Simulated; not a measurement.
# Changed inputs in constrained RPA: PtCl2 (1T sheet)

Wanted: the sensitivity and cost of U and J for PtCl2 (1T sheet).

Program: an electronic-structure code. Level of theory: constrained RPA on LDA, plane waves, PAW. Results are calculated unless marked as measured.

### 1. Starting point

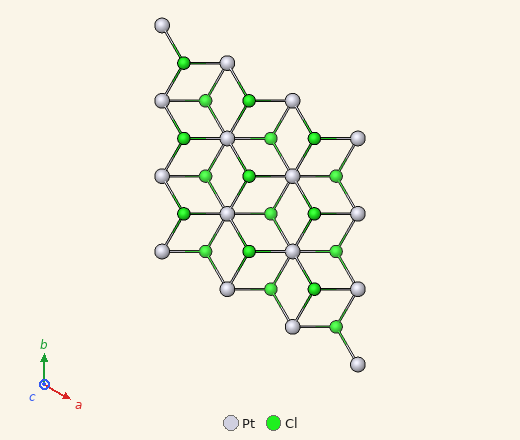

Start, viewed from above; platinum light grey, chlorine green. 3×3×1 cells are drawn. Some periodic images of atoms are drawn too.

The cell holds 3 atoms: 1 Pt and 2 Cl. Cell: a = 3.621 Å, b = 3.621 Å, c = 30.182 Å, α = 90.0°, β = 90.0°, γ = 120.0°. Vacuum lies along c.

As a file:

```cif
data_structure
_symmetry_space_group_name_H-M 'P 1'
_symmetry_Int_Tables_number 1
_cell_length_a 3.6215
_cell_length_b 3.6215
_cell_length_c 30.1824
_cell_angle_alpha 90.000
_cell_angle_beta 90.000
_cell_angle_gamma 120.000
_cell_volume 342.81
loop_
_atom_site_label
_atom_site_type_symbol
_atom_site_fract_x
_atom_site_fract_y
_atom_site_fract_z
_atom_site_occupancy
Pt1 Pt 0.00000 0.00000 0.31792 1
Cl2 Cl 0.33333 0.66667 0.36080 1
Cl3 Cl 0.66667 0.33333 0.27504 1
```

The structure was relaxed with LDA. The structure was generated from a model, not taken from a measurement. The runs that relaxed it are not among those shown. The program's search for lower electronic states was switched off, so nothing shows that the state found is the lowest. Spin-orbit coupling is left out unless a step names it. The default PAW set here is soft_2. Its files were made with PBE. The Coulomb interaction is cut off across the vacuum.

### 2. Base: Pt eg, bands v1 to c1, 6×6×1 mesh, medium accuracy

Constrained RPA screens the interaction with every transition except those inside the target bands, which a later many-body model would treat itself.

input.yaml reads:

```yaml
crystal:
  lattice:
    - [0.0, -2.56077343, 2.56077343]
    - [2.56077343, 0.0, -2.56077343]
    - [17.42582784, 17.42582784, 17.42582784]
  atoms:
    - { symbol: Pt, position: [0.0, 0.0, 0.3179203343] }
    - { symbol: Cl, position: [0.3333333333, 0.6666666667, 0.3608009691] }
    - { symbol: Cl, position: [0.6666666667, 0.3333333333, 0.2750396995] }
  periodic: [true, true, false]
kpoints:
  mp_grid: { grid: [6, 6, 1] }
hamiltonian:
  xc: lda
scf:
  occupations: { method: gaussian, width: 0.08 }
  n_extra_bands: 19
  max_iter: 150
  lower_state_search: "off"
output:
  crpa:
    kmesh: [6, 6, 1]
    target_bands: [v1, c1]
    projections: [{ species: Pt, l: d, shell: 5, orbitals: [dz2, dx2-y2] }]
  local_orbitals:
    kmesh: [12, 12, 1]
    orbitals: [{ species: Pt, l: d, shell: 5, orbitals: [dz2, dx2-y2] }]
    window: { bands: [v1, c1] }
    seedname: lo
```

Command:

```bash
dft run input.yaml --threads 4 --pin off --max-ram 14745MiB --backend cpu --events-out ev --progress --plain --runs-dir out
```

Numbers of over 12 decimals in the logs are rounded to 6 here.

The program printed:

```text
scf.n_extra_bands = 19 over 16 filled bands (N_el = 32.0): the run solves 35 bands
Engine: dft, aarch64-unknown-linux-gnu
Pseudopotentials: kind: paw
Pseudopotential: Pt, paw, valence charge 18, recommended cutoff 420 eV (normal), Pt.paw
Pseudopotential: Cl, paw, valence charge 7, recommended cutoff 420 eV (normal), Cl.paw
Functional definition: SPW92
  exchange = slater_x
  correlation = pw_c
Crystal: 3 atoms, lattice volume = 342.813 Å³
Basis set: ecut = 420 eV, 6617 PW (Γ)
Bands: 35, of which v1, the nominal top of the filled ones, is band 16 counted from 1 (15 counted from 0)
Symmetry: 12 space group operations
Space group: P-3m1 (ITA 164), of the structure as read, at distance tolerance 7.0e-5 Å
k-points: 7 of 36
Non-local potential: Pt, projectors of the file, l = 0: 3, l = 1: 2, l = 2: 2, l = 3: 1
Non-local potential: Cl, projectors of the file, l = 0: 2, l = 1: 2, l = 2: 2
PAW form: soft (Blöchl's): semilocal exchange-correlation on the pseudo side does not see the compensation charge
PAW frozen core: Pt, regenerated for the run's functional, and the local potential with it (the file was generated under x = pbe(κ = 0.804, μ = 0.219515), c = pbe(β = 0.066725))
PAW frozen core: Cl, regenerated for the run's functional, and the local potential with it (the file was generated under x = pbe(κ = 0.804, μ = 0.219515), c = pbe(β = 0.066725))
PAW one-centre angular grid: Pt, 590 points (default); XC on 64 Gauss nodes
PAW one-centre angular grid: Cl, 110 points (default); XC on 64 Gauss nodes
Initial density: superposition of atomic densities (neutral atoms: chi_scale 0, normalization atom), corrected by the library's trained network
Initial wavefunctions: pseudopotential atomic-orbital guess
Functional: x = slater, c = lda
SCF iter   1: F=—  HF=-14332.852801 eV  |F-HF|=—  |Δ(HF+E_count)|=         —  Δρ=4.14e-3  dr2=4.59e-2  ethr=1.77e-3  ⟨swp⟩=10.4  Hψ=1806  notcnv=0  defer=67
preconditioner: auto → LDOS  [insulator: Δε(μ)=0.229 eV  Ē_g=14.223 eV  σ=0.080 eV  W_gap=0.68  n_scr=16 (ndim 8)  ℏωp=9.8 eV  f_vac=0.798  D(μ)=5.44/eV (n_scr^D=16)  ε∞_Penn≈1.5  β→1.0]
SCF iter   2: F=—  HF=-14332.840858 eV  |F-HF|=—  |Δ(HF+E_count)|=   1.19e-2  Δρ=1.22e-3  dr2=1.03e-2  ethr=1.44e-4  ⟨swp⟩=3.7  Hψ=539  notcnv=0  defer=83
SCF iter   3: F=—  HF=-14332.840136 eV  |F-HF|=—  |Δ(HF+E_count)|=   7.22e-4  Δρ=1.07e-3  dr2=4.54e-3  ethr=3.23e-5  ⟨swp⟩=3.0  Hψ=347  notcnv=0  defer=83
SCF iter   4: F=—  HF=-14332.839237 eV  |F-HF|=—  |Δ(HF+E_count)|=   9.00e-4  Δρ=5.47e-4  dr2=1.97e-3  ethr=1.42e-5  ⟨swp⟩=2.7  Hψ=254  notcnv=0  defer=83
SCF iter   5: F=—  HF=-14332.839108 eV  |F-HF|=—  |Δ(HF+E_count)|=   1.29e-4  Δρ=3.72e-4  dr2=7.25e-4  ethr=6.16e-6  ⟨swp⟩=2.4  Hψ=258  notcnv=0  defer=83
[...]
SCF iter   9: F=-14332.839153 eV  HF=-14332.839153 eV  |F-HF|=1.94e-8  |Δ(HF+E_count)|=   3.64e-9  Δρ=2.05e-6  dr2=1.07e-8  ethr=3.13e-10  ⟨swp⟩=20.4  Hψ=2170  notcnv=0
SCF 1 converged in 9 iterations: F = -14332.839153 eV  dr2 = 1.07e-8
[...]
NSCF: frozen V_eff on 22 k-points
NSCF: frozen V_eff on 7 k-points
[...]
cRPA screening: q 1/36
cRPA screening: q 2/36
cRPA screening: q 8/36 (q-point 3)
cRPA screening: q 14/36 (q-point 4)
cRPA screening: q 17/36 (q-point 8)
cRPA screening: q 23/36 (q-point 9)
cRPA screening: q 35/36 (q-point 15)
SCF converged after 9 iterations
Free energy (F): -14332.839153 eV
Harris-Foulkes:  -14332.839153 eV  (|F-HF|=1.94e-8)
Internal energy: -14332.821458 eV  (E = F + TS)
E sigma→0 (E₀):  -14332.830306 eV
Entropy (-TS):   -0.017695 eV (-5.898 meV/atom)
Fermi energy:    -5.323765 eV
--- Per-component energies (eV) ---
  E_band       = -831.735313
  E_kinetic    = 960.422377
  E_local      = -54968.309130  (includes V_loc(G=0)·N_el)
  E_nonlocal   = 270.474916
  E_hartree    = 26869.823460
  E_xc         = -469.785535
  E_vxc        = -542.463644  (∫ρ·V_xc dr)
  E_paw        = -10428.531074  (= ΣΔE_a)
  E_vpaw       = -291.499877  (= ΣTr[D̂ρ^β])
  E_aug_tail   = 0.000392  (compensation charges beyond the density's cutoff)
  E_ewald      = 23432.238282
  E_core_change = 0.844853  (= ΣΔE_core)
  E_smearing   = -0.017695  (= −TS)
  E_closure    = -0.000000  (closes the sum)
  Σ components = -14332.839153   (vs F -14332.839153, Δ=0.00e0)
--- Band table (eV; the first three rows and the last of 7) ---
  k-point 0: bands = [... 12 lower, -8.3865, -8.3865, -7.4317, -4.9223, -4.9223, -2.7765, -1.1644, -0.4131, ... 15 higher]
  k-point 1: bands = [... 12 lower, -8.1621, -7.7470, -7.0950, -5.5066, -5.0915, -1.9588, -0.3736, 0.0807, ... 15 higher]
  k-point 2: bands = [... 12 lower, -8.2140, -7.5451, -7.2033, -5.4279, -5.1044, -1.5211, -0.2346, 0.9937, ... 15 higher]
  k-point 6: bands = [... 12 lower, -8.0075, -7.2835, -7.2835, -5.3547, -5.3547, -1.0071, 1.9199, 1.9199, ... 15 higher]
  the weakly bound empty levels are not read free of the cell's end (no_gap_told)
--- cRPA (band scheme, projected local orbitals): target bands 16..17 (1-based), 2 Wannier function(s), 6×6×1 mesh, 34 bands' worth read of 39 solved, ecut_chi 136.0 eV, v(q+G=0) probe_charge, pair densities all_electron ---
  bands read: the sum over 34 bands ends inside a degenerate multiplet in 2 slots, whose members it reads at an even weight; the widest, k=14: bands 34 to 35 (counted from 1) at 1/2 each
  χ-basis size per q: N_G = 1212..1262
  window electrons = 2.0000, filled by tetrahedron_uncorrected; constrained ε̄⁻¹(q = 0, 0) head = 0.664146; min gauge Gram eig = 0.4277
  Kanamori averages over each shell's own Wannier functions (sites counted from 0, functions from 1):
    Site 0, 5D, 2 of 5 d orbitals (Wannier functions 1, 2; wannier90's mr 1, 4):
      screened: U = 2.9143 eV, U' = 2.4164 eV, J = 0.2490 eV
      screened, to within: U = 8.6e-3 eV, U' = 8.6e-3 eV, J = 3.5e-4 eV
      bare: V = 9.2199 eV, V' = 8.3083 eV, J = 0.4558 eV
  Hermiticity witness max|P − P†| over intra, direct and exchange elements: 5.33e-15 eV (screened), 1.52e-17 eV (bare)
  Reality witness max|Im| over intra, direct and exchange elements: 1.43e-14 eV (screened), 8.05e-17 eV (bare)
```

The job ended after 2.2 min (4 threads of Arm Neoverse V1, shared host; peak memory 1.8 GiB).

In the SCF lines HF is the Harris–Foulkes energy and dr2 the Hartree energy of the density residual, in eV; the loop may stop once dr2 is under the threshold and the program's other checks hold. Hψ counts applications of the Hamiltonian.

This step gave:

```
U                                                 : 2.914 eV
U prime (inter-orbital)                           : 2.416 eV
J                                                 : 0.2490 eV
bare V                                            : 9.220 eV
bare J                                            : 0.4558 eV
stated bound on U                                 : 0.008551 eV
U over bare V                                     : 0.3161
electrons in the window                           : 2.000
head of the constrained inverse dielectric matrix : 0.6641
least eigenvalue of the projection's overlap      : 0.4277
target functions                                  : 2
bands in the sums                                 : 34
r.m.s. miss of the model bands                    : 1.08e-4 eV
width of the target bands                         : 0.7115 eV
weight of the projected orbitals in the window    : 0.5297
```

On the Pt eg shell, screening brings the on-site interaction from 9.2 eV down to U = 2.91 eV.

### 3. Changed: 9×9×1 mesh

input.yaml, as its differences from that of step 2:

```diff
@@ -21,9 +21,4 @@
   crpa:
-    kmesh: [6, 6, 1]
+    kmesh: [9, 9, 1]
     target_bands: [v1, c1]
     projections: [{ species: Pt, l: d, shell: 5, orbitals: [dz2, dx2-y2] }]
-  local_orbitals:
-    kmesh: [12, 12, 1]
-    orbitals: [{ species: Pt, l: d, shell: 5, orbitals: [dz2, dx2-y2] }]
-    window: { bands: [v1, c1] }
-    seedname: lo
```

The program printed:

```text
[...]
Crystal: 3 atoms, lattice volume = 342.813 Å³
Basis set: ecut = 420 eV, 6617 PW (Γ)
Bands: 35, of which v1, the nominal top of the filled ones, is band 16 counted from 1 (15 counted from 0)
Symmetry: 12 space group operations
[...]
k-points: 7 of 36
[...]
SCF iter   1: F=—  HF=-14332.852801 eV  |F-HF|=—  |Δ(HF+E_count)|=         —  Δρ=4.14e-3  dr2=4.59e-2  ethr=1.77e-3  ⟨swp⟩=10.4  Hψ=1806  notcnv=0  defer=67
[...]
SCF iter   9: F=-14332.839153 eV  HF=-14332.839153 eV  |F-HF|=1.94e-8  |Δ(HF+E_count)|=   3.64e-9  Δρ=2.05e-6  dr2=1.07e-8  ethr=3.13e-10  ⟨swp⟩=20.4  Hψ=2170  notcnv=0
SCF 1 converged in 9 iterations: F = -14332.839153 eV  dr2 = 1.07e-8
[...]
NSCF: frozen V_eff on 12 k-points
[...]
cRPA screening: q 1/81
cRPA screening: q 2/81
cRPA screening: q 8/81 (q-point 3)
cRPA screening: q 14/81 (q-point 4)
cRPA screening: q 20/81 (q-point 5)
[...]
Internal energy: -14332.821458 eV  (E = F + TS)
E sigma→0 (E₀):  -14332.830306 eV
Entropy (-TS):   -0.017695 eV (-5.898 meV/atom)
Fermi energy:    -5.323765 eV
[...]
--- Band table (eV; the first three rows and the last of 7) ---
  k-point 0: bands = [... 12 lower, -8.3865, -8.3865, -7.4317, -4.9223, -4.9223, -2.7765, -1.1644, -0.4131, ... 15 higher]
  k-point 1: bands = [... 12 lower, -8.1621, -7.7470, -7.0950, -5.5066, -5.0915, -1.9588, -0.3736, 0.0807, ... 15 higher]
  k-point 2: bands = [... 12 lower, -8.2140, -7.5451, -7.2033, -5.4279, -5.1044, -1.5211, -0.2346, 0.9937, ... 15 higher]
  k-point 6: bands = [... 12 lower, -8.0075, -7.2835, -7.2835, -5.3547, -5.3547, -1.0071, 1.9199, 1.9199, ... 15 higher]
  the weakly bound empty levels are not read free of the cell's end (no_gap_told)
[...]
χ-basis size per q: N_G = 1208..1268
[...]
Site 0, 5D, 2 of 5 d orbitals (Wannier functions 1, 2; wannier90's mr 1, 4):
      screened: U = 2.9178 eV, U' = 2.4201 eV, J = 0.2488 eV
      screened, to within: U = 6.7e-3 eV, U' = 6.7e-3 eV, J = 3.2e-4 eV
      bare: V = 9.1977 eV, V' = 8.2864 eV, J = 0.4556 eV
[...]
[key lines of the parts left out:]
SCF converged after 9 iterations
Free energy (F): -14332.839153 eV
```

The job ended after 5.9 min (4 threads; peak memory 2 GiB; 23 min of CPU time).

Numbers from this step:

```
U                                                 : 2.918 eV
U prime (inter-orbital)                           : 2.420 eV
J                                                 : 0.2488 eV
bare V                                            : 9.198 eV
bare J                                            : 0.4556 eV
stated bound on U                                 : 0.006684 eV
U over bare V                                     : 0.3172
electrons in the window                           : 2.000
head of the constrained inverse dielectric matrix : 0.6868
least eigenvalue of the projection's overlap      : 0.4277
target functions                                  : 2
bands in the sums                                 : 34
width of the target bands                         : 0.7115 eV
weight of the projected orbitals in the window    : 0.5297
```

On the Pt eg shell, screening brings the on-site interaction from 9.2 eV down to U = 2.92 eV.

### 4. Changed: 3×3×1 mesh

input.yaml, as its differences from that of step 3:

```diff
@@ -21,3 +21,3 @@
   crpa:
-    kmesh: [9, 9, 1]
+    kmesh: [3, 3, 1]
     target_bands: [v1, c1]
```

The program printed:

```text
[...]
Crystal: 3 atoms, lattice volume = 342.813 Å³
Basis set: ecut = 420 eV, 6617 PW (Γ)
Bands: 35, of which v1, the nominal top of the filled ones, is band 16 counted from 1 (15 counted from 0)
Symmetry: 12 space group operations
[...]
k-points: 7 of 36
[...]
the weakly bound empty levels are not read free of the cell's end (no_gap_told)
[...]
χ-basis size per q: N_G = 1212..1251
[...]
Site 0, 5D, 2 of 5 d orbitals (Wannier functions 1, 2; wannier90's mr 1, 4):
      screened: U = 2.9525 eV, U' = 2.4473 eV, J = 0.2526 eV
      screened, to within: U = 9.0e-3 eV, U' = 9.0e-3 eV, J = 3.8e-4 eV
      bare: V = 9.4273 eV, V' = 8.5104 eV, J = 0.4585 eV
[...]
[key lines of the parts left out:]
SCF converged after 9 iterations
Free energy (F): -14332.839153 eV
Fermi energy:    -5.323765 eV
```

It took 34 s on 4 threads; peak memory 1.7 GiB; 2.1 min of CPU time.

This step gave:

```yaml
u: 2.952 eV
u_prime_inter_orbital: 2.447 eV
j: 0.2526 eV
bare_v: 9.427 eV
bare_j: 0.4585 eV
stated_bound_on_u: 0.008967 eV
u_over_bare_v: 0.3132
electrons_in_the_window: 2.000
head_of_the_constrained_inverse_dielectric_matrix: 0.6292
least_eigenvalue_of_the_projection_s_overlap: 0.4277
target_functions: 2
bands_in_the_sums: 34
width_of_the_target_bands: 0.7115 eV
weight_of_the_projected_orbitals_in_the_window: 0.5297
```

On the Pt eg shell, screening brings the on-site interaction from 9.4 eV down to U = 2.95 eV.

### 5. Changed: sums over states on smooth products

input.yaml, as its differences from that of step 4:

```diff
@@ -21,4 +21,8 @@
   crpa:
-    kmesh: [3, 3, 1]
+    kmesh: [6, 6, 1]
     target_bands: [v1, c1]
     projections: [{ species: Pt, l: d, shell: 5, orbitals: [dz2, dx2-y2] }]
+    accuracy: sum_over_states
+    pair_densities: pseudo
+    n_empty_bands: 32
+    ecut_chi: 136
```

The program printed:

```text
[...]
Crystal: 3 atoms, lattice volume = 342.813 Å³
Basis set: ecut = 420 eV, 6617 PW (Γ)
Bands: 35, of which v1, the nominal top of the filled ones, is band 16 counted from 1 (15 counted from 0)
Symmetry: 12 space group operations
[...]
k-points: 7 of 36
[...]
χ-basis size per q: N_G = 1212..1262
[...]
U and J over all bands: no bound (output.crpa.accuracy: sum_over_states); those below are of the sums over the bands read on the sphere of ecut_chi alone
[...]
Site 0, 5D, 2 of 5 d orbitals (Wannier functions 1, 2; wannier90's mr 1, 4):
      screened: U = 3.1453 eV, U' = 2.5273 eV, J = 0.3090 eV
      bare: V = 9.2199 eV, V' = 8.3083 eV, J = 0.4558 eV
[...]
[key lines of the parts left out:]
SCF converged after 9 iterations
Free energy (F): -14332.839153 eV
Fermi energy:    -5.323765 eV
```

Run time: 13 s. Hardware: 4 threads; peak memory 0.67 GiB; 47 s of CPU time.

This variant gives U = 3.15 eV against 2.91 eV. It is a finite sum over empty states with no bound on its error and stays out of the table below.

[end of part 1 of 2]

[Paths, hosts, dates, memory and timing lines, banners, echoed tables and standing remarks are left out of the program output.]

[Logs are printed without paths, hosts, clocks, repeated set-up lines and the standing remarks that a program may print on its own settings, such as how far it seeks lower states.]

[Runs of the session that timed out or met a known fault of the program may be left out.]

[Hosts, paths, dates, database ids (printed as entryN), source tags and the programs' standing remarks are cut or masked in the printed files.]
